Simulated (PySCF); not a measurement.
## Run report: CH2S, single-point calculation

The run: single-point calculation of CH2S, SMILES C=S. Method and program: PBE/STO-3G, RKS (PySCF 2.14.0).

The geometry comes from this level: PBE0-D4/def2-TZVP.

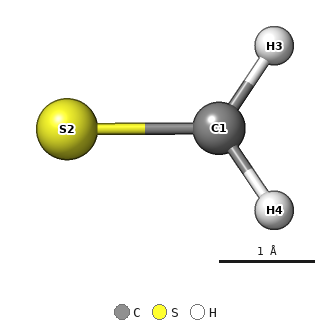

Figure 1. The input geometry (ball-and-stick view, seen at a tilt; atoms are numbered from 1 in the order of the input). Bond lengths as drawn: C–H 1.09 Å and C–S 1.60 Å.

The input (job.py):
```python
from pyscf import gto, dft

system = gto.M(
    atom=[
    ('C', (-0.096100, -0.033540, -0.040190)),
    ('S', (1.308390, 0.456540, 0.547110)),
    ('H', (-0.972060, -0.177290, 0.593080)),
    ('H', (-0.240220, -0.245710, -1.100000)),
],
    max_memory=1860,
    verbose=3,
    basis='sto-3g',
)

myscf = dft.RKS(system)
myscf.xc = 'pbe'
myscf.grids.level = 5
myscf.conv_tol = 1e-10
myscf.kernel()
if not myscf.converged:
    myscf = myscf.newton().run(myscf.mo_coeff, myscf.mo_occ)

e_tot = myscf.e_tot
print('Final energy', e_tot)
```

Launched with:
```bash
OMP_NUM_THREADS=1 python job.py
```

Log:
```
converged SCF energy = -432.320610108343
Final energy -432.32061010834275
```

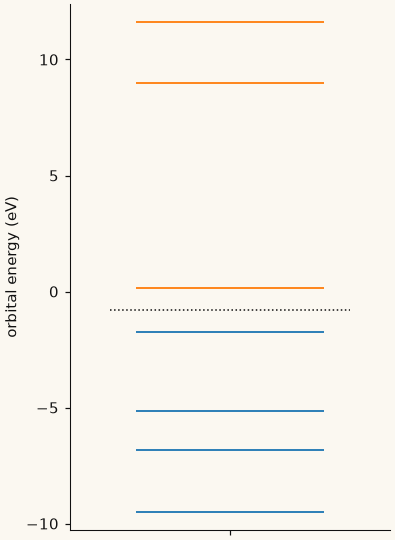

Figure 2. Orbital energies near the frontier; the dotted line parts filled from empty levels, and levels within 0.02 eV of each other stand side by side. Highest filled −1.73 eV, lowest empty 0.17 eV, 1.90 eV apart.

Summary:

```tsv
quantity	value
outcome	converged
total energy	−432.320610 hartree
basis functions	16
HOMO	−1.73 eV
LUMO	0.17 eV
dipole moment	0.63 D
hardware	1 thread of Arm Neoverse V2, 24 GiB of memory available, shared host
wall time	1.6 s
peak memory	0.18 GiB
```
